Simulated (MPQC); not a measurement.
**BPW91/pc-1 run of SiCl2 (SMILES Cl[Si]Cl)**

Aim: the energy change on altering one bond length of SiCl2 at BPW91/pc-1, from 2 runs. 

Program for the calculation: MPQC 2.3.1.

6 further runs of the same task are left out: 6 set aside as unsound or not needed.

### 1 Starting point

The species is SiCl2 (3 atoms), meant as a singlet with charge 0. As SMILES, `Cl[Si]Cl`. The coordinates come from a GFN2-xTB relaxation.

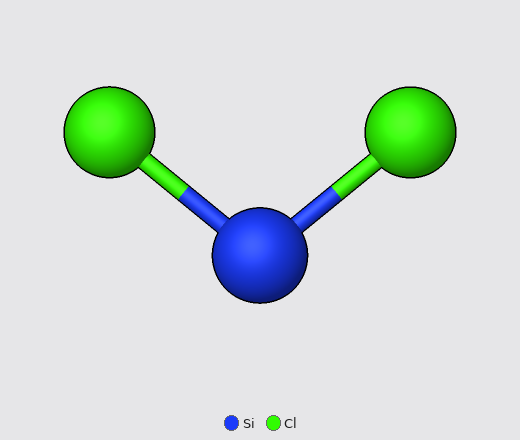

The structure, seen from a chosen angle (silicon blue, chlorine green).

### 2 Energy and forces at BPW91/pc-1

mol.in reads:

```
molecule<Molecule>: (
  symmetry = c1
  unit = bohr
  { atoms geometry } = {
    Si [ 0.00971319    -0.01313360    -1.64281451 ]
    Cl [ 2.98884753    -0.03579141     0.83918958 ]
    Cl [ -2.99856072     0.04892501     0.80364383 ]
  }
)
basis<GaussianBasisSet>: (
  name = "pc-1"
  molecule = $:molecule
)
mpqc: (
  checkpoint = no
  savestate = no
  restart = no
  do_energy = yes
  do_gradient = yes
  optimize = no
  mole<CLKS>: (
    molecule = $:molecule
    basis = $:basis
    total_charge = 0
    memory = 1000000000
    print_evals = yes
    print_npa = yes
    maxiter = 60
    functional<StdDenFunctional>: ( name = "BPW91" )
    integrator<RadialAngularIntegrator>: ( grid = xfine )
    guess_wavefunction<CLHF>: (
      molecule = $:molecule
      total_charge = 0
      memory = 1000000000
      value_accuracy = 1e-3
      basis<GaussianBasisSet>: (
        name = "STO-3G"
        molecule = $:molecule
      )
    )
  )
)
```

Run with:

```bash
$ mpqc mol.in > mol.out
```

The log of the run:

```text
MPQC: Massively Parallel Quantum Chemistry
[...]
      CLSCF::init: total charge = 0
[...]
      nbasis = 27
[...]
      iter     1 energy = -1194.0905945559 delta = 5.25698e-01
[...]
  Integrated electron density error = 0.000430170835
  iter     1 energy = -1209.5132752803 delta = 2.50889e-01
  Integrated electron density error = -0.000030176706
  iter     2 energy = -1209.7798198499 delta = 6.31102e-02
[...]
  Integrated electron density error = -0.000001567415
  iter    12 energy = -1209.9977885748 delta = 4.74718e-07
  Integrated electron density error = -0.000001567415
  iter    13 energy = -1209.9977885749 delta = 1.35545e-07
  Integrated electron density error = -0.000001567415
  iter    14 energy = -1209.9977885749 delta = 3.52323e-08
[...]
  LUMO is    25   A =  -0.135356
  total scf energy = -1209.9977885749
[...]
  Integrated electron density error = -0.000001568726
  Total Gradient:
[...]
Value of the MolecularEnergy: -1209.9977885749
  Gradient of the MolecularEnergy:
      1   -0.0001045128
      2    0.0002087020
      3    0.0252097167
      4   -0.0181909803
      5    0.0001624705
      6   -0.0127347196
      7    0.0182954931
      8   -0.0003711725
      9   -0.0124749971
  Closed Shell Kohn-Sham (CLKS) Parameters:
    Function Parameters:
[...]
        symmetry = c1
[...]
```

It took 26 s on 1 thread of Arm Neoverse V1, shared host.

### 3 The distorted shape, same level

job.in reads:

```
% emacs should use -*- KeyVal -*- mode
molecule<Molecule>: (
  symmetry = c1
  unit = bohr
  { atoms geometry } = {
    Si [ -0.29115010  -0.00692774  -1.39814033 ]
    Cl [ 2.68798423  -0.02958555   1.08386376 ]
    Cl [ -2.99856072   0.04892501   0.80364383 ]
  }
)
basis<GaussianBasisSet>: (
  name = "pc-1"
  molecule = $:molecule
)
mpqc: (
  checkpoint = no
  savestate = no
  restart = no
  do_energy = yes
  do_gradient = yes
  optimize = no
  mole<CLKS>: (
    molecule = $:molecule
    basis = $:basis
    total_charge = 0
    memory = 1000000000
    print_evals = yes
    print_npa = yes
    maxiter = 60
    functional<StdDenFunctional>: ( name = "BPW91" )
    integrator<RadialAngularIntegrator>: ( grid = xfine )
    guess_wavefunction<CLHF>: (
      molecule = $:molecule
      total_charge = 0
      memory = 1000000000
      value_accuracy = 1e-3
      basis<GaussianBasisSet>: (
        name = "STO-3G"
        molecule = $:molecule
      )
    )
  )
)
```

Run with:

```bash
$ mpqc job.in > job.out
```

The log of the run:

```text
MPQC: Massively Parallel Quantum Chemistry
[...]
      CLSCF::init: total charge = 0
[...]
      nbasis = 27
[...]
      iter     1 energy = -1194.1090614289 delta = 5.25655e-01
[...]
  Integrated electron density error = 0.000261435746
  iter     1 energy = -1209.4734846286 delta = 2.51592e-01
  Integrated electron density error = 0.000119596523
  iter     2 energy = -1209.7823275665 delta = 6.55768e-02
[...]
  Integrated electron density error = -0.000000100698
  iter    12 energy = -1209.9698402673 delta = 1.67288e-07
  Integrated electron density error = -0.000000100697
  iter    13 energy = -1209.9698402674 delta = 5.30329e-08
  Integrated electron density error = -0.000000100696
  iter    14 energy = -1209.9698402674 delta = 2.58411e-08
[...]
  LUMO is    25   A =  -0.120418
  total scf energy = -1209.9698402674
[...]
  Integrated electron density error = -0.000000101649
  Total Gradient:
[...]
Value of the MolecularEnergy: -1209.9698402674
  Gradient of the MolecularEnergy:
      1   -0.0856175476
      2    0.0020079455
      3    0.1000928788
      4   -0.0253954975
      5    0.0002408229
      6   -0.0157580217
      7    0.1110130451
      8   -0.0022487684
      9   -0.0843348571
  Closed Shell Kohn-Sham (CLKS) Parameters:
    Function Parameters:
[...]
        symmetry = c1
[...]
```

Wall time 28 s (1 thread of Arm Neoverse V1, shared host).

### 4 Results

At BPW91/pc-1:

```
                                                           quantity           value
                                          first shape: total energy  -1209.99779 Eh
                                           first shape: HOMO energy        -6.71 eV
                                           first shape: LUMO energy        -3.68 eV
                                         first shape: HOMO–LUMO gap         3.03 eV
                              first shape: largest force on an atom      1.296 eV/Å
                                      distorted shape: total energy  -1209.96984 Eh
                                       distorted shape: HOMO energy        -6.27 eV
                                       distorted shape: LUMO energy        -3.28 eV
                                     distorted shape: HOMO–LUMO gap         2.99 eV
                          distorted shape: largest force on an atom      7.170 eV/Å
energy change with the Si1–Cl3 bond shortened from 2.052 to 1.847 Å        0.761 eV
```

**Reading.** With the Si1–Cl3 bond shortened from 2.052 to 1.847 Å the energy rises by 0.76 eV (17.5 kcal/mol). The first shape isn't relaxed at this level, so the change isn't measured from a minimum. The largest force (first shape) is 1.30 eV/Å: the shape isn't a stationary point for this species at this level.
